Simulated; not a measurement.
Al: single-point calculation

System: Al (Fm-3m, 1 atom in the cell).
Method: DFT, PBE, plane waves, PAW.

The structure was made by a generator, so it may or may not be a known phase.

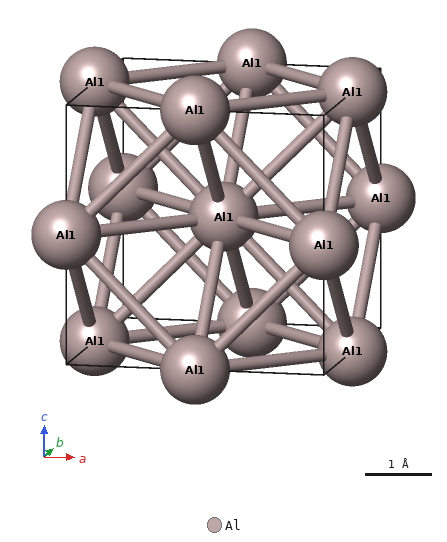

*The structure (ball-and-stick view of the cell 4 times as large as that of the calculation, set on its symmetry axes, seen slightly off an axis; atoms are numbered from 1 in the order of the input).*

Near neighbours in the crystal (not all of them lie inside the picture): Al has 12 Al at 2.86 Å.

### Input file
```yaml
crystal:
  lattice:
    - [-1.4287113756, 1.4287113756, 2.0204897049]
    - [1.4287113756, -1.4287113756, 2.0204897049]
    - [1.4287113756, 1.4287113756, -2.0204897049]
  atoms:
    - { symbol: Al, position: [0.5, 0.5, 0.0] }
basis:
  ecutwfc: 420
kpoints:
  mp_grid: { grid: [28, 28, 28] }
hamiltonian:
  xc: pbe
scf:
  occupations: { method: fermi_dirac, width: 0.3 }
  n_extra_bands: 0
  max_iter: 80
output:
  forces: true
  eigenvalues: true
  stress: true
```

Machine: 1 thread of Arm Neoverse V1, 24 GiB of memory available, shared host.

Run as:
```bash
dft run input.yaml --threads 1 --pin off --max-ram 2560MiB --backend cpu --events-out ev --progress --plain --runs-dir out
```

### What the program printed
```
Error: inconsistent input (scf.n_extra_bands, scf.occupations.method): n_bands = 2 leaves no empty band above the 2 bands per channel that the deck's 3 electrons occupy, and the occupations search for the Fermi level (a smearing at a finite width, or tetrahedra): a level found among occupied bands alone can fill a metal as an insulator; raise scf.n_extra_bands until at least 3 bands are solved (omitted, it auto-derives to 6) (see scf.n_extra_bands in the input reference)
```

### What the run reported

| quantity | value |
| --- | --- |
| outcome | refused by the program |
| space group (tolerance 0.01 Å) | Fm-3m (225) |

### What went wrong

A setting was made wrong on purpose: too few bands (`scf.n_extra_bands` and `scf.occupations`). Smearing needs empty bands above the Fermi level. The program refused the input: “inconsistent input (scf.n_extra_bands, scf.occupations.method): n_bands = 2 leaves no empty band above the 2 bands per channel that the deck's 3 electrons occupy, and the occupations search for the Fermi level (a smearing at a finite width, or tetrahedra): a level found among occupied bands alone can fill a metal as an insulator …”

Timing: the run behind this lasted 0.05 s of wall time on one thread of Arm Neoverse V1. The machine was shared with other jobs. The program was a development build.
